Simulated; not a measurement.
# Run report: CaSi, single-point calculation

CaSi (Cmcm, 4 atoms in the cell), computed with DFT, PBE, plane waves, PAW, no spin polarisation.

The structure was built on a prototype by a generator; it need not be a known phase. Figures and captions count atoms from 1; the log counts them from 0 in places.

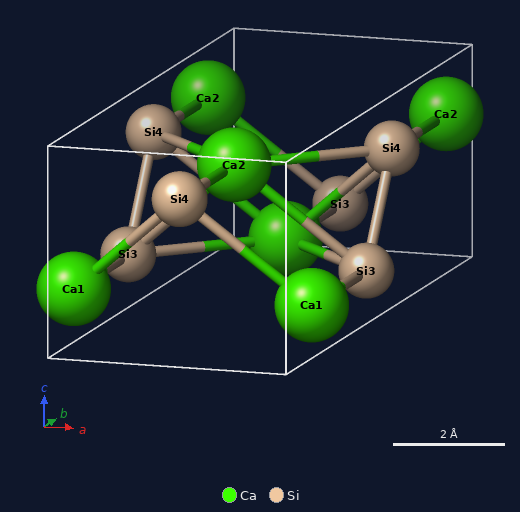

Figure 1. The input geometry (ball-and-stick view of the cell 2 times as large as that of the calculation, set on its symmetry axes, seen slightly off an axis; atoms are numbered from 1 in the order of the input). An atom can appear more than once, as a periodic image.

**Input**
```yaml
crystal:
  lattice:
    - [2.275330412579, -5.401651707126, 0.0]
    - [2.275330412579, 5.401651707126, 0.0]
    - [0.0, 0.0, 3.940769934643]
  atoms:
    - { symbol: Ca, position: [0.8613670075872, 0.1386329924128, 0.25] }
    - { symbol: Ca, position: [0.1386329924128, 0.8613670075872, 0.75] }
    - { symbol: Si, position: [0.5682301530409, 0.4317698469591, 0.25] }
    - { symbol: Si, position: [0.4317698469591, 0.5682301530409, 0.75] }
  symmetry: { detect: false }
basis:
  ecutwfc: 420
  ecutrho_ratio: 4
kpoints:
  mp_grid: { grid: [6, 6, 6] }
hamiltonian:
  xc: pbe
scf:
  occupations: { method: gaussian, width: 0.05 }
output:
  forces: true
  stress: true
```

Launched with:
```bash
dft run input.yaml --threads 4 --pin off --max-ram 8192MiB --backend cpu --events-out ev --progress --plain --runs-dir out
```

**Output**
```
Engine: dft, aarch64-unknown-linux-gnu
Pseudopotentials: kind: paw
Pseudopotential: Ca, paw, valence charge 10, recommended cutoff 420 eV (normal), Ca.paw
Pseudopotential: Si, paw, valence charge 4, recommended cutoff 420 eV (normal), Si.paw
Functional definition: PBE
  parameter kappa = 0.804
  parameter beta = 0.06672455060314922
  exchange = pbe_x(kappa = kappa, mu = beta*pi^2/3)
  correlation = pbe_c(beta = beta)
Crystal: 4 atoms, lattice volume = 96.868 Å³
Basis set: ecut = 420 eV, 1893 PW (Γ), exchange–correlation on 80×80×54 points (8 copies of the dense FFT grid, shifted against one another)
Bands: 18, of which v1, the nominal top of the filled ones, is band 14 counted from 1 (13 counted from 0)
Symmetry: 1 space group operations
k-points: 112 of 216 (time reversal used)
Non-local potential: Ca, projectors of the file, l = 0: 3, l = 1: 2, l = 2: 2
Non-local potential: Si, projectors of the file, l = 0: 2, l = 1: 2, l = 2: 2
PAW form: soft (Blöchl's): semilocal exchange-correlation on the pseudo side does not see the compensation charge
PAW one-centre angular grid: Ca, 110 points (default); XC on 64 Gauss nodes
PAW one-centre angular grid: Si, 110 points (default); XC on 64 Gauss nodes
Initial density: superposition of atomic densities (neutral atoms: chi_scale 0, normalization atom), corrected by the library's trained network
Initial wavefunctions: pseudopotential atomic-orbital guess
Functional: x = pbe(κ = 0.804, μ = 0.2195149727645171), c = pbe(β = 0.06672455060314922)
SCF iter   1: F=—  HF=-4907.512350 eV  |F-HF|=—  |Δ(HF+E_count)|=         —  Δρ=1.80e-3  dr2=6.22e-3  ethr=1.77e-3  ⟨swp⟩=8.5  Hψ=13000  notcnv=0
preconditioner: auto → Kerker (q_TF=auto, 2.218 Å⁻¹)  [metal: Δε(μ)=0.018 eV  Ē_g=5.626 eV  σ=0.050 eV  W_gap=0.20  n_scr=20 (ndim 8)  ℏωp=13.1 eV  f_vac=0.000  D(μ)=1.81/eV (n_scr^D=8)]
SCF iter   2: F=—  HF=-4907.512169 eV  |F-HF|=—  |Δ(HF+E_count)|=   1.81e-4  Δρ=1.05e-3  dr2=1.79e-3  ethr=2.22e-5  ⟨swp⟩=2.0  Hψ=3329  notcnv=0
SCF iter   3: F=—  HF=-4907.511967 eV  |F-HF|=—  |Δ(HF+E_count)|=   2.02e-4  Δρ=1.91e-4  dr2=3.34e-5  ethr=6.38e-6  ⟨swp⟩=2.0  Hψ=2622  notcnv=0
SCF iter   4: F=—  HF=-4907.511978 eV  |F-HF|=—  |Δ(HF+E_count)|=   1.04e-5  Δρ=4.50e-5  dr2=2.86e-6  ethr=1.19e-7  ⟨swp⟩=2.3  Hψ=2967  notcnv=0
SCF iter   5: F=—  HF=-4907.511979 eV  |F-HF|=—  |Δ(HF+E_count)|=   1.05e-6  Δρ=1.61e-5  dr2=4.99e-7  ethr=1.02e-8  ⟨swp⟩=2.5  Hψ=3380  notcnv=0
SCF iter   6: F=-4907.511979 eV  HF=-4907.511979 eV  |F-HF|=1.04e-8  |Δ(HF+E_count)|=   1.04e-7  Δρ=3.93e-6  dr2=3.18e-8  ethr=3.57e-10  ⟨swp⟩=4.1  Hψ=6965  notcnv=0
SCF 1 converged in 6 iterations: F = -4907.511979 eV  dr2 = 3.18e-8
  greatest PAW one-centre occupation: 0.995 electrons in one spin orbital (limit 2), on the Ca atom at site 1 (counted from 0), in its partial waves of l = 0
SCF converged after 6 iterations
Free energy (F): -4907.511979 eV
Harris-Foulkes:  -4907.511979 eV  (|F-HF|=1.04e-8)
Internal energy: -4907.509908 eV  (E = F + TS)
E sigma→0 (E₀):  -4907.510943 eV
Entropy (-TS):   -0.002071 eV (-0.518 meV/atom)
Fermi energy:    7.477014 eV
--- Per-component energies (eV) ---
  E_band       = -268.639488
  E_kinetic    = 636.204695
  E_local      = -1580.834611  (includes V_loc(G=0)·N_el)
  E_nonlocal   = 178.534488
  E_hartree    = 533.675401
  E_xc         = -385.085511
  E_vxc        = -436.223424  (∫ρ·V_xc dr)
  E_paw        = -2741.890156  (= ΣΔE_a)
  E_vpaw       = -133.668185  (= ΣTr[D̂ρ^β])
  E_aug_tail   = 0.000000  (compensation charges beyond the density's cutoff)
  E_ewald      = -1548.114213
  E_smearing   = -0.002071  (= −TS)
  E_closure    = 0.000000  (closes the sum)
  Σ components = -4907.511979   (vs F -4907.511979, Δ=0.00e0)
--- Forces (eV/Å), atoms counted from 1 ---
  atom   1  Ca    -0.00000006    -0.00047739    -0.00000069
  atom   2  Ca    -0.00000009     0.00047763     0.00000078
  atom   3  Si    -0.00000051    -0.00083840    -0.00000095
  atom   4  Si     0.00000059     0.00083823     0.00000114
  max |Σ_I F_I| component: 2.67e-7 eV/Å
--- Stress (GPa, compression-positive) ---
       -0.922575       0.000001       0.000000
        0.000001      -0.931858      -0.000000
        0.000000      -0.000000      -0.954313
  P = ⅓ Tr σ = -0.9362 GPa (-9.362 kbar)
```

**Key numbers**

- outcome: converged
- space group (tolerance 0.01 Å): Cmcm (63)
- electrons treated: 28
- free energy: −4907.5120 eV
- Fermi energy: 7.477 eV
- pressure: −0.94 GPa
- largest force (length of the vector): 0.001 eV/Å
- hardware: 4 threads of Arm Neoverse V2, 24 GiB of memory available, shared host
- wall time: 4 s (CPU time 15 s)
- peak memory: 0.43 GiB

**Remarks**

Settings chosen away from the usual ones: crystal.symmetry = {"detect": false}.
